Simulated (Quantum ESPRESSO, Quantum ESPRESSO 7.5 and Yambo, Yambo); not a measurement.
# A GW chain in Yambo: SrI2 (1T monolayer)

Aim: the G0W0 gap of SrI2 (1T monolayer) on PBE, step by step.

Program: Quantum ESPRESSO 7.5 and Yambo 5.3.0. Level of theory: PBE and many-body steps on it, plane waves. Results are calculated unless marked as measured.

## Step 1: The starting structure

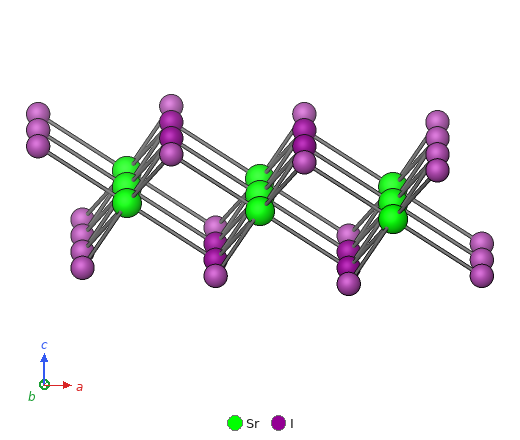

The cell as given, nearly edge on (strontium green, iodine purple). 2×2×1 cells are drawn. Some periodic images of atoms are drawn too.

The cell holds 3 atoms: 1 Sr and 2 I. Cell: a = 4.831 Å, b = 4.831 Å, c = 17.000 Å, α = 90.0°, β = 90.0°, γ = 120.0°. Vacuum lies along c.

The structure was relaxed with PBE. The runs that relaxed it are not among those shown. Spin-orbit coupling is left out unless a step names it.

## Step 2: Ground state

This step: Quantum ESPRESSO 7.5; DFT, PBE, plane waves, norm-conserving pseudopotentials.

The ground-state density comes first.

pw.in reads:

```
&control
  calculation = 'scf'
  prefix = 'x'
  outdir = 'o'
  pseudo_dir = 'pseudo'
/
&system
  ibrav = 0
  nat = 3
  ntyp = 2
  ecutwfc = 76.0
  nbnd = 35
  force_symmorphic = .true.
/
&electrons
  conv_thr = 1e-10
  electron_maxstep = 80
  mixing_beta = 0.5
/
ATOMIC_SPECIES
  Sr 87.62 Sr.upf
  I 126.9 I.upf
CELL_PARAMETERS angstrom
  4.8309600415 0.0000000001 0.0000000000
  -2.4154800209 4.1837341205 0.0000000000
  0.0000000000 0.0000000000 17.0000000000
ATOMIC_POSITIONS crystal
  Sr 0.0000000000 0.0000000000 0.5000000000
  I 0.3333333333 0.6666666667 0.6055502294
  I 0.6666666667 0.3333333333 0.3944497706
K_POINTS automatic
  9 9 1 0 0 0
```

On the command line:

```bash
$ OMP_NUM_THREADS=1 mpirun -n 4 pw.x -nk 4 -in pw.in > pw.out
```

What it wrote:

```text
Program PWSCF v.7.5 starts

     This program is part of the open-source Quantum ESPRESSO suite
     for quantum simulation of materials; please cite
         "P. Giannozzi et al., J. Phys.:Condens. Matter 21 395502 (2009);
         "P. Giannozzi et al., J. Phys.:Condens. Matter 29 465901 (2017);
         "P. Giannozzi et al., J. Chem. Phys. 152 154105 (2020);
     in publications or presentations arising from this work. More details at
     Message from routine setup:
     using ibrav=0 with symmetry is DISCOURAGED, use correct ibrav instead

     G-vector sticks info

     bravais-lattice index     =            0
     lattice parameter (alat)  =       9.1292  a.u.
     unit-cell volume          =    2318.6919 (a.u.)^3
     number of atoms/cell      =            3
     number of atomic types    =            2
     number of electrons       =        60.00
     number of Kohn-Sham states=           35
     kinetic-energy cutoff     =      76.0000  Ry
     charge density cutoff     =     304.0000  Ry
     scf convergence threshold =      1.0E-10
     mixing beta               =       0.5000
     number of iterations used =            8  plain     mixing
     Exchange-correlation= PBE
                           (   1   4   3   4   0   0   0)

     celldm(1)=   9.129191  celldm(2)=   0.000000  celldm(3)=   0.000000
     celldm(4)=   0.000000  celldm(5)=   0.000000  celldm(6)=   0.000000

     crystal axes: (cart. coord. in units of alat)
               a(1) = (   1.000000   0.000000   0.000000 )
               a(2) = (  -0.500000   0.866025   0.000000 )
               a(3) = (   0.000000   0.000000   3.518969 )

     reciprocal axes: (cart. coord. in units 2 pi/alat)
               b(1) = (  1.000000  0.577350 -0.000000 )
               b(2) = ( -0.000000  1.154701  0.000000 )
               b(3) = (  0.000000 -0.000000  0.284174 )
     Pseudo is Norm-conserving + core correction, Zval = 10.0
     Generated using ONCVPSP code by D. R. Hamann
     Using radial grid of 1834 points,  6 beta functions with:
     Pseudo is Norm-conserving + core correction, Zval = 25.0
     Generated using ONCVPSP code by D. R. Hamann
     Using radial grid of 1188 points,  8 beta functions with:
     Sr               10.00    87.62000     Sr( 1.00)
     I                25.00   126.90000     I ( 1.00)

     12 Sym. Ops., with inversion, found

   Cartesian axes

     site n.     atom                  positions (alat units)
         1        Sr     tau(   1) = (   0.0000000   0.0000000   1.7594846  )
         2        I      tau(   2) = (  -0.0000000   0.5773503   2.1309127  )
         3        I      tau(   3) = (   0.5000000   0.2886751   1.3880566  )

     number of k points=    12
                       cart. coord. in units 2pi/alat
        k(    1) = (   0.0000000   0.0000000   0.0000000), wk =   0.0246914
        k(    2) = (  -0.0000000   0.1283001   0.0000000), wk =   0.1481481
        k(    3) = (  -0.0000000   0.2566001   0.0000000), wk =   0.1481481
        k(    4) = (  -0.0000000   0.3849002   0.0000000), wk =   0.1481481
        k(    5) = (  -0.0000000   0.5132002   0.0000000), wk =   0.1481481
        k(    6) = (   0.1111111   0.1924501   0.0000000), wk =   0.1481481
        k(    7) = (   0.1111111   0.3207501   0.0000000), wk =   0.2962963
        k(    8) = (   0.1111111   0.4490502   0.0000000), wk =   0.2962963
        k(    9) = (   0.1111111   0.5773503   0.0000000), wk =   0.1481481
        k(   10) = (   0.2222222   0.3849002   0.0000000), wk =   0.1481481
        k(   11) = (   0.2222222   0.5132002   0.0000000), wk =   0.2962963
        k(   12) = (   0.3333333   0.5773503   0.0000000), wk =   0.0493827

     Dense  grid:   207593 G-vectors     FFT dimensions: (  54,  54, 180)

     Initial potential from superposition of free atoms

     starting charge      59.9915, renormalised to      60.0000
     Starting wfcs are   31 randomized atomic wfcs +    4 random wfcs

     per-process dynamical memory:   177.1 Mb

     Self-consistent Calculation

     iteration #  1     ecut=    76.00 Ry     beta= 0.50

     Threshold (ethr) on eigenvalues was too large:
     Diagonalizing with lowered threshold

     total energy              =   -1319.50571530 Ry
     estimated scf accuracy    <       0.03992419 Ry

     iteration #  2     ecut=    76.00 Ry     beta= 0.50

     total energy              =   -1319.51054146 Ry
     estimated scf accuracy    <       0.00489797 Ry

     iteration #  3     ecut=    76.00 Ry     beta= 0.50

     total energy              =   -1319.51143809 Ry
     estimated scf accuracy    <       0.00079487 Ry

     iteration #  4     ecut=    76.00 Ry     beta= 0.50

     total energy              =   -1319.51165304 Ry
     estimated scf accuracy    <       0.00011397 Ry

     iteration #  5     ecut=    76.00 Ry     beta= 0.50

     total energy              =   -1319.51167500 Ry
     estimated scf accuracy    <       0.00000681 Ry

     iteration #  6     ecut=    76.00 Ry     beta= 0.50

     total energy              =   -1319.51167732 Ry
     estimated scf accuracy    <       0.00000057 Ry

     iteration #  7     ecut=    76.00 Ry     beta= 0.50

     total energy              =   -1319.51167756 Ry
     estimated scf accuracy    <       0.00000022 Ry

     iteration #  8     ecut=    76.00 Ry     beta= 0.50

     total energy              =   -1319.51167761 Ry
     estimated scf accuracy    <          4.4E-09 Ry

     iteration #  9     ecut=    76.00 Ry     beta= 0.50

     total energy              =   -1319.51167762 Ry
     estimated scf accuracy    <          4.4E-10 Ry

     iteration # 10     ecut=    76.00 Ry     beta= 0.50

     total energy              =   -1319.51167762 Ry
     estimated scf accuracy    <          6.1E-10 Ry

     iteration # 11     ecut=    76.00 Ry     beta= 0.50

     End of self-consistent calculation

          k = 0.0000 0.0000 0.0000 ( 26021 PWs)   bands (ev):

  -176.1014-176.1013-122.9623-122.9623-122.9623-122.9623-122.9545-122.9544
   -45.3644 -45.3644 -45.3638 -45.3638 -45.3591 -45.3551 -45.3551 -45.3550
   -45.3550 -45.3475 -36.3448 -18.3923 -18.3190 -18.3190 -13.2524 -12.9761
    -3.9554  -3.1720  -3.1720  -2.6611  -2.5500  -2.5500   1.9864   2.6253
     2.6253   3.0354   3.1090

          k =-0.0000 0.1283 0.0000 ( 25980 PWs)   bands (ev):

  -176.1013-176.1013-122.9623-122.9623-122.9623-122.9623-122.9544-122.9544
   -45.3654 -45.3652 -45.3631 -45.3603 -45.3540 -45.3533 -45.3522 -45.3501
   -45.3479 -45.3466 -36.3446 -18.3887 -18.3294 -18.3206 -13.2231 -12.9814
    -3.9130  -3.3002  -3.1668  -2.7434  -2.6030  -2.5953   2.2342   2.5392
     2.7615   3.0453   3.1483

          k =-0.0000 0.2566 0.0000 ( 25956 PWs)   bands (ev):

  -176.1013-176.1013-122.9623-122.9623-122.9623-122.9623-122.9544-122.9544
   -45.3671 -45.3612 -45.3588 -45.3552 -45.3543 -45.3526 -45.3509 -45.3479
   -45.3476 -45.3453 -36.3439 -18.3800 -18.3546 -18.3248 -13.1498 -12.9933
    -3.8450  -3.5054  -3.1527  -3.0939  -2.7314  -2.5772   2.1538   3.0264
     3.1130   3.1556   3.3368

          k =-0.0000 0.3849 0.0000 ( 25944 PWs)   bands (ev):

     [... further k-points ...]

     highest occupied, lowest unoccupied level (ev):    -2.5500    1.8207

!    total energy              =   -1319.51167762 Ry
     estimated scf accuracy    <          3.6E-11 Ry

     The total energy is the sum of the following terms:
     one-electron contribution =   -2553.88365374 Ry
     hartree contribution      =    1222.42435575 Ry
     xc contribution           =    -175.39993108 Ry
     ewald contribution        =     187.34755145 Ry

     convergence has been achieved in  11 iterations

     XML data file, charge density, pseudopotentials, collected wavefunctions

=------------------------------------------------------------------------------=
   JOB DONE.
=------------------------------------------------------------------------------=
```

The job ended after 78 s (4 MPI ranks of Arm Neoverse V1, shared host; peak memory 1.1 GiB; 5.2 min of CPU time).

Numbers from this step:

```
total energy               : -17952.8710 eV
gap                        : 4.371 eV
k of the valence top       : 0, 0, 0
k of the conduction bottom : 0, 0.4444, 0
least direct gap           : 4.536 eV
```

The gap is indirect, with the least direct gap 0.17 eV higher.

## Step 3: Bands along the symmetry lines

The cheap functional maps the bands first; the places of the edges decide which points the dearer methods must see.

pw.in reads:

```
&control
  calculation = 'bands'
  prefix = 'x'
  outdir = 'o'
  pseudo_dir = 'pseudo'
/
&system
  ibrav = 0
  nat = 3
  ntyp = 2
  ecutwfc = 76.0
  nbnd = 36
  force_symmorphic = .true.
/
&electrons
  conv_thr = 1e-9
  electron_maxstep = 80
  diago_full_acc = .true.
  diago_thr_init = 5e-6
/
ATOMIC_SPECIES
  Sr 87.62 Sr.upf
  I 126.9 I.upf
CELL_PARAMETERS angstrom
  4.8309600415 0.0000000001 0.0000000000
  -2.4154800209 4.1837341205 0.0000000000
  0.0000000000 0.0000000000 17.0000000000
ATOMIC_POSITIONS crystal
  Sr 0.0000000000 0.0000000000 0.5000000000
  I 0.3333333333 0.6666666667 0.6055502294
  I 0.6666666667 0.3333333333 0.3944497706
K_POINTS crystal
  25
  0.00000000 0.00000000 0.00000000 1
  0.06250000 0.00000000 0.00000000 1
  0.12500000 0.00000000 0.00000000 1
  0.18750000 0.00000000 0.00000000 1
  0.25000000 0.00000000 0.00000000 1
  0.31250000 0.00000000 0.00000000 1
  0.37500000 0.00000000 0.00000000 1
  0.43750000 0.00000000 0.00000000 1
  0.50000000 0.00000000 0.00000000 1
  0.47916667 0.04166667 0.00000000 1
  0.45833333 0.08333333 0.00000000 1
  0.43750000 0.12500000 0.00000000 1
  0.41666666 0.16666666 0.00000000 1
  0.39583333 0.20833333 0.00000000 1
  0.37500000 0.25000000 0.00000000 1
  0.35416666 0.29166666 0.00000000 1
  0.33333333 0.33333333 0.00000000 1
  0.29166666 0.29166666 0.00000000 1
  0.25000000 0.25000000 0.00000000 1
  0.20833333 0.20833333 0.00000000 1
  0.16666666 0.16666666 0.00000000 1
  0.12500000 0.12500000 0.00000000 1
  0.08333333 0.08333333 0.00000000 1
  0.04166667 0.04166667 0.00000000 1
  0.00000000 0.00000000 0.00000000 1
```

What it wrote:

```text
[banner, memory and clock lines left out]
Program PWSCF v.7.5 starts

     Atomic positions and unit cell read from directory:
     o/x.save/

     Message from routine setup:
     using ibrav=0 with symmetry is DISCOURAGED, use correct ibrav instead

     G-vector sticks info

     bravais-lattice index     =            0
     lattice parameter (alat)  =       9.1292  a.u.
     unit-cell volume          =    2318.6919 (a.u.)^3
     number of atoms/cell      =            3
     number of atomic types    =            2
     number of electrons       =        60.00
     number of Kohn-Sham states=           36
     kinetic-energy cutoff     =      76.0000  Ry
     charge density cutoff     =     304.0000  Ry
     Exchange-correlation= PBE
                           (   1   4   3   4   0   0   0)

     celldm(1)=   9.129191  celldm(2)=   0.000000  celldm(3)=   0.000000
     celldm(4)=   0.000000  celldm(5)=   0.000000  celldm(6)=   0.000000

     crystal axes: (cart. coord. in units of alat)
               a(1) = (   1.000000   0.000000   0.000000 )
               a(2) = (  -0.500000   0.866025   0.000000 )
               a(3) = (   0.000000   0.000000   3.518969 )

     reciprocal axes: (cart. coord. in units 2 pi/alat)
               b(1) = (  1.000000  0.577350 -0.000000 )
               b(2) = ( -0.000000  1.154701  0.000000 )
               b(3) = (  0.000000 -0.000000  0.284174 )
     Pseudo is Norm-conserving + core correction, Zval = 10.0
     Generated using ONCVPSP code by D. R. Hamann
     Using radial grid of 1834 points,  6 beta functions with:
     Pseudo is Norm-conserving + core correction, Zval = 25.0
     Generated using ONCVPSP code by D. R. Hamann
     Using radial grid of 1188 points,  8 beta functions with:
     Sr               10.00    87.62000     Sr( 1.00)
     I                25.00   126.90000     I ( 1.00)

     12 Sym. Ops., with inversion, found

   Cartesian axes

     site n.     atom                  positions (alat units)
         1        Sr     tau(   1) = (   0.0000000   0.0000000   1.7594846  )
         2        I      tau(   2) = (  -0.0000000   0.5773503   2.1309127  )
         3        I      tau(   3) = (   0.5000000   0.2886751   1.3880566  )

     number of k points=    25
                       cart. coord. in units 2pi/alat
        k(    1) = (   0.0000000   0.0000000   0.0000000), wk =   0.0800000
        k(    2) = (   0.0625000   0.0360844   0.0000000), wk =   0.0800000
        k(    3) = (   0.1250000   0.0721688   0.0000000), wk =   0.0800000
[...]
[... 13 further rows ...]
        k(   24) = (   0.0416667   0.0721688   0.0000000), wk =   0.0800000
        k(   25) = (   0.0000000   0.0000000   0.0000000), wk =   0.0800000

     Dense  grid:   207593 G-vectors     FFT dimensions: (  54,  54, 180)

     The potential is recalculated from file :
     o/x.save/charge-density

     Starting wfcs are   31 randomized atomic wfcs +    5 random wfcs

     Band Structure Calculation

     End of band structure calculation

          k = 0.0000 0.0000 0.0000 ( 26021 PWs)   bands (ev):

  -176.1014-176.1013-122.9623-122.9623-122.9623-122.9623-122.9545-122.9544
   -45.3644 -45.3644 -45.3638 -45.3638 -45.3591 -45.3551 -45.3551 -45.3550
   -45.3550 -45.3475 -36.3449 -18.3924 -18.3190 -18.3190 -13.2524 -12.9761
    -3.9554  -3.1720  -3.1720  -2.6611  -2.5500  -2.5500   1.9863   2.6253
     2.6253   3.0354   3.1090   4.0232

          k = 0.0625 0.0361 0.0000 ( 25984 PWs)   bands (ev):

  -176.1013-176.1013-122.9623-122.9623-122.9623-122.9623-122.9544-122.9544
[...]
2.6696   3.0389   3.1286   4.0237

          k = 0.1250 0.0722 0.0000 ( 25980 PWs)   bands (ev):

  -176.1013-176.1013-122.9623-122.9623-122.9623-122.9623-122.9544-122.9544
[...]
2.7959   3.0483   3.1558   4.0345

[...]
k = 0.0417 0.0722 0.0000 ( 25979 PWs)   bands (ev):

  -176.1013-176.1013-122.9623-122.9623-122.9623-122.9623-122.9544-122.9544
[...]
2.6856   3.0414   3.1317   4.0224

          k = 0.0000 0.0000 0.0000 ( 26021 PWs)   bands (ev):

  -176.1014-176.1013-122.9623-122.9623-122.9623-122.9623-122.9545-122.9544
[...]
-45.3550 -45.3475 -36.3449 -18.3924 -18.3190 -18.3190 -13.2524 -12.9761
    -3.9554  -3.1720  -3.1720  -2.6611  -2.5500  -2.5500   1.9863   2.6253
     2.6253   3.0354   3.1091   4.0231

     XML data file, pseudopotentials, collected wavefunctions
```

The job ended after 45 s (4 MPI ranks; peak memory 0.83 GiB; 3 min of CPU time).

This step gave:

* gap: 4.355 eV
* k of the valence top: 0, 0, 0
* k of the conduction bottom: 0.5, 0, 0
* least direct gap: 4.536 eV

The gap is 4.355 eV, −0.016 eV from the run before at this level.

The electronic bands at the labelled points (eV, zero at the top of the highest filled band):

```csv
point,band 27,band 28,band 29,band 30,band 31,band 32,band 33,band 34
Γ,-0.62,-0.11,0.00,0.00,4.54,5.18,5.18,5.59
M,-0.55,-0.45,-0.44,-0.39,4.35,5.95,6.14,6.50
K,-1.08,-0.58,-0.44,-0.44,5.44,5.62,5.62,6.85
Γ,-0.62,-0.11,0.00,0.00,4.54,5.18,5.18,5.59
```

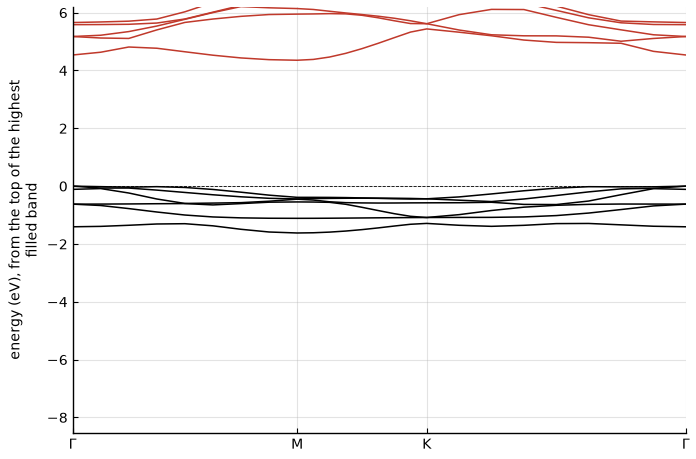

Electronic bands along the path; lines of filled and empty bands in two colours.

(Continued in part 2 of 3.)

[Paths, hosts, dates, memory and timing lines, banners, echoed tables and standing remarks are left out of the program output.]

[Logs are printed without paths, hosts, clocks, repeated set-up lines and the standing remarks that a program may print on its own settings, such as how far it seeks lower states.]

[Runs of the session that timed out or met a known fault of the program may be left out.]

[Hosts, paths, dates, database ids (printed as entryN), source tags and the programs' standing remarks are cut or masked in the printed files.]
